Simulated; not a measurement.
# Single-point calculation of In2SbAs (part 1 of 2)

System: In2SbAs (I-42d, 8 atoms in the cell).
Method: DFT, PBE with spin-orbit coupling, plane waves, PAW.

The structure was built on a prototype by a generator; it need not be a known phase. The geometry comes from this level: r2SCAN. Figures and captions count atoms from 1; the log counts them from 0 in places.

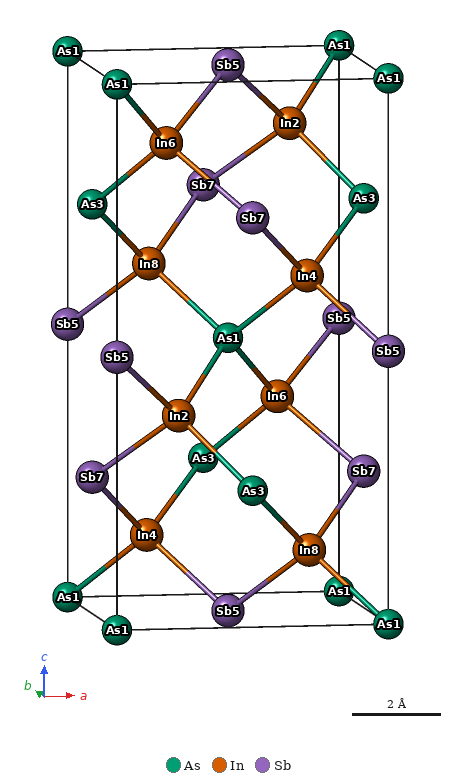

The structure (ball-and-stick view of the cell 2 times as large as that of the calculation, set on its symmetry axes, seen slightly off an axis; atoms are numbered from 1 in the order of the input). An atom can appear more than once, as a periodic image. Near neighbours in the periodic cell (some may lie outside the picture): As has 4 In at 2.66 Å; In has 2 As at 2.66 Å and 2 Sb at 2.83 Å; Sb has 4 In at 2.83 Å.

### Input file
```yaml
crystal:
  lattice:
    - [-3.1690439222, 3.1690439222, 6.3152305214]
    - [3.1690439222, -3.1690439222, 6.3152305214]
    - [3.1690439222, 3.1690439222, -6.3152305214]
  atoms:
    - { symbol: As, position: [0.0, 0.0, 0.0] }
    - { symbol: In, position: [0.625, 0.6476029922, 0.5226029922] }
    - { symbol: As, position: [0.25, 0.75, 0.5] }
    - { symbol: In, position: [0.8976029922, 0.375, 0.0226029922] }
    - { symbol: Sb, position: [0.5, 0.5, 0.0] }
    - { symbol: In, position: [0.125, 0.1023970078, 0.4773970078] }
    - { symbol: Sb, position: [0.75, 0.25, 0.5] }
    - { symbol: In, position: [0.3523970078, 0.875, -0.0226029922] }
kpoints:
  mp_grid: { grid: [6, 6, 6] }
  band_path:
    path:
      - [0.0, 0.0, 0.0]
      - [0.0, 0.0, 0.5]
      - [0.25, 0.25, 0.25]
      - [0.0, 0.5, 0.0]
      - [0.5, 0.5, -0.5]
      - [0.3129532433, 0.6870467567, -0.3129532433]
      - [-0.3129532433, 0.3129532433, 0.3129532433]
      - [-0.1259064866, 0.1259064866, 0.5]
      - [0.5, 0.5, -0.1259064866]
      - [0.0, 0.05, 0.0]
    npoints: 1
hamiltonian:
  xc: pbe
scf:
  occupations: { method: fermi_dirac, width: 0.02 }
  n_extra_bands: 12
magnetization:
  noncollinear: true
  spin_orbit: true
output:
  forces: true
  stress: true
  eigenvalues: true
  write_density: true
  write_potential: true
  elf: true
  volumetric_format: npy
```

Run on 4 threads of Arm Neoverse V2, 24 GiB of memory available, shared host.

Run as:
```bash
dft run input.yaml --threads 4 --pin off --max-ram 6451MiB --backend cpu --events-out ev --progress --plain --runs-dir out
```

### What the program printed
```
scf.n_extra_bands = 12 over 112 filled bands (N_el = 112.0): the run solves 124 bands
Engine: dft, aarch64-unknown-linux-gnu
Pseudopotentials: kind: paw_fr
Pseudopotential: As, paw_fr, valence charge 15, recommended cutoff 420 eV (normal), As.paw#standard-fr
Pseudopotential: In, paw_fr, valence charge 13, recommended cutoff 420 eV (normal), In.paw#standard-fr
Pseudopotential: Sb, paw_fr, valence charge 15, recommended cutoff 420 eV (normal), Sb.paw#standard-fr
Functional definition: PBE
  parameter kappa = 0.804
  parameter beta = 0.06672455060314922
  exchange = pbe_x(kappa = kappa, mu = beta*pi^2/3)
  correlation = pbe_c(beta = beta)
non-collinear run that drives no moment, with spin-orbit: no starting moment large enough to seed its density (crystal.atoms[].spin), no starting occupations that ask for one, no magnetisation constraint and no magnetic field, so the semilocal B_xc is pinned to zero
Crystal: 8 atoms, lattice volume = 253.691 Å³
Basis set: ecut = 420 eV, 4941 PW (Γ), exchange–correlation on 108×108×108 points (8 copies of the dense FFT grid, shifted against one another)
Bands: 124, of which v1, the nominal top of the filled ones, is band 112 counted from 1 (111 counted from 0)
Symmetry: 8 space group operations + 8 with time reversal
Magnetic group: BNS 122.334 (UNI 994), of the structure as read, at distance tolerance 6.3e-5 Å
k-points: 30 of 216 (time reversal used)
Projection manifold: j_resolved (fully-relativistic pseudo-atomic orbitals)
Non-local potential: As, projectors of the file, l = 0: 2, l = 1: 4, l = 2: 6, l = 3: 2
Non-local potential: In, projectors of the file, l = 0: 2, l = 1: 4, l = 2: 4, l = 3: 4
Non-local potential: Sb, projectors of the file, l = 0: 2, l = 1: 4, l = 2: 4, l = 3: 4
PAW form: soft (Blöchl's): semilocal exchange-correlation on the pseudo side does not see the compensation charge
PAW one-centre angular grid: As, 590 points (default); XC on 64 Gauss nodes
PAW one-centre angular grid: In, 590 points (default); XC on 64 Gauss nodes
PAW one-centre angular grid: Sb, 590 points (default); XC on 96 Gauss nodes
Initial density: superposition of atomic densities (chi_scale 0.1, normalization cell, long waves kept (reshape's long-wave potential 0.01 eV rms))
Initial wavefunctions: pseudopotential atomic-orbital guess
Functional: x = pbe(κ = 0.804, μ = 0.2195149727645171), c = pbe(β = 0.06672455060314922)
SCF iter   1: F=—  HF=-45086.937798 eV  |F-HF|=—  |Δ(HF+E_count)|=         —  Δρ=2.51e-2  dr2=1.33e0  dr2_m=0.00e0 (ungated)  ethr=3.10e-3  |M|=0.00e0 ∫|m|=0.00e0 μB  |m|>n=0.0e0 m-floor=0.0e0 τ_xc=0.0e0  β_m=0.30  ⟨swp⟩=6.9  Hψ=17736  notcnv=0
preconditioner: auto → Kerker (q_TF=auto, 2.381 Å⁻¹)  [metal: Δε(μ)=0.025 eV  Ē_g=12.498 eV  σ=0.020 eV  W_gap=0.31  n_scr=60 (ndim 8)  ℏωp=19.8 eV  f_vac=0.016  D(μ)=0.21/eV (n_scr^D=0)]
spin=Noncollinear: Kerker preconditioning applied to the charge; magnetization (m_x, m_y, m_z) channels mix plain (no charge-response kernel on spin).
SCF iter   2: F=—  HF=-45086.871935 eV  |F-HF|=—  |Δ(HF+E_count)|=   6.59e-2  Δρ=1.95e-2  dr2=8.77e-1  dr2_m=0.00e0 (ungated)  ethr=1.19e-3  |M|=0.00e0 ∫|m|=0.00e0 μB  |m|>n=0.0e0 m-floor=0.0e0 τ_xc=0.0e0  β_m=0.65  ⟨swp⟩=1.0  Hψ=4500  notcnv=0  defer=22
SCF iter   3: F=—  HF=-45086.750404 eV  |F-HF|=—  |Δ(HF+E_count)|=   1.22e-1  Δρ=2.99e-3  dr2=5.63e-2  dr2_m=0.00e0 (ungated)  ethr=7.83e-4  |M|=0.00e0 ∫|m|=0.00e0 μB  |m|>n=0.0e0 m-floor=0.0e0 τ_xc=0.0e0  β_m=0.82  ⟨swp⟩=2.5  Hψ=5248  notcnv=0  defer=46
SCF iter   4: F=—  HF=-45086.759884 eV  |F-HF|=—  |Δ(HF+E_count)|=   9.48e-3  Δρ=1.83e-3  dr2=1.35e-2  dr2_m=0.00e0 (ungated)  ethr=5.03e-5  |M|=0.00e0 ∫|m|=0.00e0 μB  |m|>n=0.0e0 m-floor=0.0e0 τ_xc=0.0e0  β_m=0.79  ⟨swp⟩=2.5  Hψ=7189  notcnv=0  defer=152
SCF iter   5: F=—  HF=-45086.763409 eV  |F-HF|=—  |Δ(HF+E_count)|=   3.53e-3  Δρ=8.24e-4  dr2=2.74e-3  dr2_m=0.00e0 (ungated)  ethr=1.20e-5  |M|=0.00e0 ∫|m|=0.00e0 μB  |m|>n=0.0e0 m-floor=0.0e0 τ_xc=0.0e0  β_m=0.89  ⟨swp⟩=2.0  Hψ=7136  notcnv=0  defer=152
SCF iter   6: F=—  HF=-45086.766857 eV  |F-HF|=—  |Δ(HF+E_count)|=   3.45e-3  Δρ=3.46e-4  dr2=3.01e-4  dr2_m=0.00e0 (ungated)  ethr=2.45e-6  |M|=0.00e0 ∫|m|=0.00e0 μB  |m|>n=0.0e0 m-floor=0.0e0 τ_xc=0.0e0  β_m=0.81  ⟨swp⟩=2.0  Hψ=7136  notcnv=0  defer=152
SCF iter   7: F=—  HF=-45086.767008 eV  |F-HF|=—  |Δ(HF+E_count)|=   1.51e-4  Δρ=1.16e-4  dr2=3.20e-5  dr2_m=0.00e0 (ungated)  ethr=2.69e-7  |M|=0.00e0 ∫|m|=0.00e0 μB  |m|>n=0.0e0 m-floor=0.0e0 τ_xc=0.0e0  β_m=0.91  ⟨swp⟩=2.0  Hψ=6930  notcnv=0  defer=152
SCF iter   8: F=—  HF=-45086.767175 eV  |F-HF|=—  |Δ(HF+E_count)|=   1.67e-4  Δρ=2.13e-5  dr2=1.17e-6  dr2_m=0.00e0 (ungated)  ethr=2.86e-8  |M|=0.00e0 ∫|m|=0.00e0 μB  |m|>n=0.0e0 m-floor=0.0e0 τ_xc=0.0e0  β_m=0.95  ⟨swp⟩=3.0  Hψ=5854  notcnv=0  defer=152
SCF iter   9: F=—  HF=-45086.767180 eV  |F-HF|=—  |Δ(HF+E_count)|=   5.16e-6  Δρ=6.15e-6  dr2=1.36e-7  dr2_m=0.00e0 (ungated)  ethr=1.05e-9  |M|=0.00e0 ∫|m|=0.00e0 μB  |m|>n=0.0e0 m-floor=0.0e0 τ_xc=0.0e0  β_m=0.98  ⟨swp⟩=2.0  Hψ=6930  notcnv=0  defer=152
SCF iter  10: F=-45086.767180 eV  HF=-45086.767180 eV  |F-HF|=3.36e-8  |Δ(HF+E_count)|=   3.84e-7  Δρ=2.64e-6  dr2=2.78e-8  dr2_m=0.00e0 (ungated)  ethr=8.93e-11  |M|=0.00e0 ∫|m|=0.00e0 μB  |m|>n=0.0e0 m-floor=0.0e0 τ_xc=0.0e0  ⟨swp⟩=15.3  Hψ=28479  notcnv=0
SCF 1 converged in 10 iterations: F = -45086.767180 eV  dr2 = 2.78e-8
  greatest PAW one-centre occupation: 0.999 electrons in one spin orbital (limit 2), on the As atom at site 0 (counted from 0), in its partial waves of l = 2
```

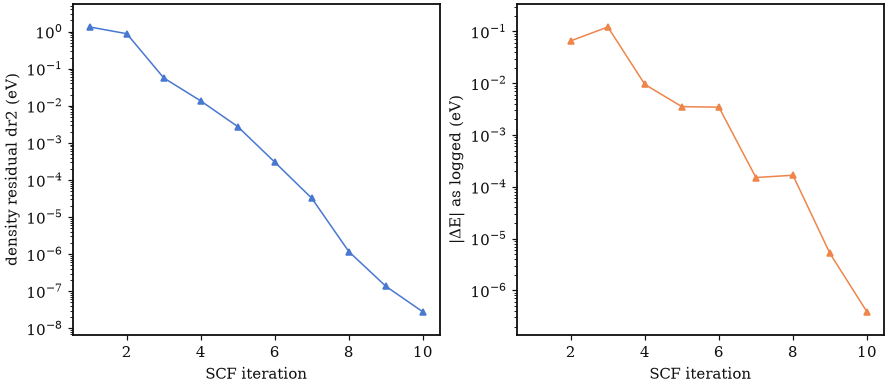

Convergence of the self-consistent field: density residual dr2 and size of the energy change against the SCF iteration. The residual falls at every step.

```
NSCF: frozen V_eff on 10 k-points
SCF converged after 10 iterations
Magnetization: |M| = 0.0000 μB,  M = (+0.0000, +0.0000, +0.0000) μB
Absolute magnetization: 0.0000 μB (∫|m|)
  site 0: m = (+0.0000, +0.0000, +0.0000) μB, |m| = 0.0000 μB  (R = 1.10 Å)
  site 1: m = (+0.0000, +0.0000, +0.0000) μB, |m| = 0.0000 μB  (R = 1.10 Å)
  site 2: m = (+0.0000, +0.0000, +0.0000) μB, |m| = 0.0000 μB  (R = 1.10 Å)
  site 3: m = (+0.0000, +0.0000, +0.0000) μB, |m| = 0.0000 μB  (R = 1.10 Å)
  site 4: m = (+0.0000, +0.0000, +0.0000) μB, |m| = 0.0000 μB  (R = 1.17 Å)
  site 5: m = (+0.0000, +0.0000, +0.0000) μB, |m| = 0.0000 μB  (R = 1.10 Å)
  site 6: m = (+0.0000, +0.0000, +0.0000) μB, |m| = 0.0000 μB  (R = 1.17 Å)
  site 7: m = (+0.0000, +0.0000, +0.0000) μB, |m| = 0.0000 μB  (R = 1.10 Å)
Free energy (F): -45086.767180 eV
Harris-Foulkes:  -45086.767180 eV  (|F-HF|=3.36e-8)
Internal energy: -45086.766948 eV  (E = F + TS)
E sigma→0 (E₀):  -45086.767064 eV
Entropy (-TS):   -0.000233 eV (-0.029 meV/atom)
Fermi energy:    7.384909 eV
--- Per-component energies (eV) ---
  E_band       = -1182.386124
  E_kinetic    = 1593.034318
  E_local      = -13171.255968  (includes V_loc(G=0)·N_el)
  E_nonlocal   = 854.776148
  E_hartree    = 6016.828729
  E_xc         = -1296.094994
  E_vxc        = -747.231684  (∫ρ·V_xc dr)
  E_paw        = -29458.551437  (= ΣΔE_a)
  E_vpaw       = -1745.368178  (= ΣTr[D̂ρ^β])
  E_aug_tail   = 0.000117  (compensation charges beyond the density's cutoff)
  E_ewald      = -9625.503859
  E_smearing   = -0.000233  (= −TS)
  E_closure    = 0.000000  (closes the sum)
  Σ components = -45086.767180   (vs F -45086.767180, Δ=0.00e0)
--- Forces (eV/Å), atoms counted from 1 ---
  atom   1  As    -0.00000000    -0.00000000    -0.00000000
  atom   2  In    -0.00591985     0.00000000     0.00000000
  atom   3  As    -0.00000000     0.00000000     0.00000000
  atom   4  In     0.00000000    -0.00591985     0.00000000
  atom   5  Sb    -0.00000000     0.00000000    -0.00000000
  atom   6  In     0.00591985    -0.00000000    -0.00000000
  atom   7  Sb    -0.00000000    -0.00000000    -0.00000000
  atom   8  In     0.00000000     0.00591985    -0.00000000
  max |Σ_I F_I| component: 3.68e-17 eV/Å
--- Stress (GPa, compression-positive) ---
        1.653270       0.000000       0.000000
        0.000000       1.653270       0.000000
        0.000000      -0.000000       1.645976
  P = ⅓ Tr σ = 1.6508 GPa (16.508 kbar)
--- Band table (eV; the first three rows and the last of 30) ---
  k-point 0: bands = ["-28.3469", "-28.3469", "-28.3468", "-28.3468", "-28.3425", "-28.3425", "-28.3424", "-28.3424", "-27.6204", "-27.6204", "-27.6204", "-27.6204", "-27.6186", "-27.6186", "-27.6185", "-27.6185", "-27.6133", "-27.6133", "-27.6132", "-27.6132", "-21.8477", "-21.8477", "-21.8471", "-21.8471", "-21.8436", "-21.8436", "-21.8428", "-21.8428", "-20.6135", "-20.6135", "-20.6127", "-20.6127", "-20.6057", "-20.6057", "-20.6046", "-20.6046", "-20.6011", "-20.6011", "-20.6007", "-20.6007", "-7.7494", "-7.7494", "-7.7155", "-7.7155", "-7.6969", "-7.6969", "-7.6866", "-7.6866", "-7.6860", "-7.6860", "-7.6656", "-7.6656", "-7.6637", "-7.6637", "-7.6546", "-7.6546", "-6.9639", "-6.9639", "-6.9011", "-6.9011", "-6.8786", "-6.8786", "-6.8502", "-6.8502", "-6.8320", "-6.8320", "-6.8167", "-6.8167", "-6.8154", "-6.8154", "-6.8153", "-6.8153", "-6.8097", "-6.8097", "-6.7982", "-6.7982", "-6.7982", "-6.7982", "-6.7923", "-6.7923", "-4.0393", "-4.0393", "-2.7667", "-2.7667", "-1.8057", "-1.8057", "-1.2092", "-1.2092", "1.4666", "1.4666", "1.5627", "1.5627", "1.6467", "1.6467", "4.2955", "4.2955", "4.4401", "4.4401", "4.4664", "4.4664", "4.5918", "4.5918", "5.0163", "5.0163", "5.1424", "5.1424", "6.8148", "6.8148", "6.8394", "6.8394", "7.3699", "7.3699", "7.3999", "7.3999", "8.6824", "8.6824", "8.8511", "8.8511", "10.3241", "10.3241", "10.6893", "10.6893", "10.7435", "10.7435"]
  k-point 1: bands = ["-28.3469", "-28.3468", "-28.3468", "-28.3468", "-28.3425", "-28.3425", "-28.3424", "-28.3424", "-27.6204", "-27.6204", "-27.6204", "-27.6203", "-27.6186", "-27.6186", "-27.6185", "-27.6185", "-27.6133", "-27.6133", "-27.6132", "-27.6132", "-21.8477", "-21.8476", "-21.8472", "-21.8472", "-21.8435", "-21.8435", "-21.8429", "-21.8428", "-20.6135", "-20.6134", "-20.6128", "-20.6128", "-20.6057", "-20.6056", "-20.6047", "-20.6046", "-20.6011", "-20.6011", "-20.6007", "-20.6007", "-7.7503", "-7.7416", "-7.7251", "-7.7036", "-7.6977", "-7.6960", "-7.6894", "-7.6875", "-7.6857", "-7.6821", "-7.6689", "-7.6686", "-7.6673", "-7.6606", "-7.6565", "-7.6553", "-6.9663", "-6.9504", "-6.9217", "-6.8820", "-6.8801", "-6.8746", "-6.8506", "-6.8503", "-6.8376", "-6.8365", "-6.8210", "-6.8204", "-6.8199", "-6.8178", "-6.8153", "-6.8140", "-6.8111", "-6.8091", "-6.8032", "-6.7973", "-6.7959", "-6.7946", "-6.7935", "-6.7916", "-3.9048", "-3.9019", "-2.8353", "-2.8333", "-1.9426", "-1.9411", "-1.3119", "-1.3084", "1.4880", "1.5383", "1.6859", "1.6915", "1.7618", "1.7664", "4.2298", "4.2322", "4.2694", "4.2963", "4.4608", "4.4851", "5.0120", "5.0181", "5.1854", "5.1915", "5.2519", "5.3110", "5.3729", "5.4136", "6.6394", "6.6839", "7.1555", "7.1564", "8.3303", "8.3776", "8.8886", "8.8923", "9.8931", "9.9114", "10.1451", "10.1630", "10.2724", "10.2910", "10.4651", "10.5749"]
  k-point 2: bands = ["-28.3469", "-28.3468", "-28.3468", "-28.3468", "-28.3425", "-28.3424", "-28.3424", "-28.3424", "-27.6204", "-27.6204", "-27.6204", "-27.6204", "-27.6186", "-27.6186", "-27.6186", "-27.6185", "-27.6133", "-27.6132", "-27.6132", "-27.6132", "-21.8476", "-21.8475", "-21.8473", "-21.8472", "-21.8434", "-21.8433", "-21.8430", "-21.8429", "-20.6133", "-20.6133", "-20.6130", "-20.6129", "-20.6056", "-20.6054", "-20.6050", "-20.6048", "-20.6010", "-20.6009", "-20.6008", "-20.6007", "-7.7448", "-7.7259", "-7.7256", "-7.7013", "-7.6986", "-7.6950", "-7.6907", "-7.6895", "-7.6785", "-7.6776", "-7.6757", "-7.6749", "-7.6707", "-7.6686", "-7.6672", "-7.6562", "-6.9582", "-6.9282", "-6.9248", "-6.8890", "-6.8777", "-6.8589", "-6.8546", "-6.8512", "-6.8462", "-6.8452", "-6.8325", "-6.8305", "-6.8297", "-6.8282", "-6.8223", "-6.8199", "-6.8068", "-6.8019", "-6.7976", "-6.7945", "-6.7941", "-6.7936", "-6.7932", "-6.7919", "-3.5733", "-3.5659", "-3.0159", "-3.0119", "-2.0923", "-2.0914", "-1.5573", "-1.5525", "1.6576", "1.6833", "1.7196", "1.7349", "1.7678", "1.8106", "3.5475", "3.5805", "4.0249", "4.0897", "5.0865", "5.1010", "5.1440", "5.1818", "5.4501", "5.4509", "5.5833", "5.6389", "5.9735", "5.9868", "6.1345", "6.1550", "6.7988", "6.8028", "8.8772", "8.8989", "8.9325", "8.9702", "9.1788", "9.1936", "9.2605", "9.2899", "10.8778", "10.9080", "11.0071", "11.0291"]
```

The run behind this (8 atoms in its input) took 2.7 min on 4 threads of Arm Neoverse V2. The machine was shared, so the time is rough. The program was a development build.
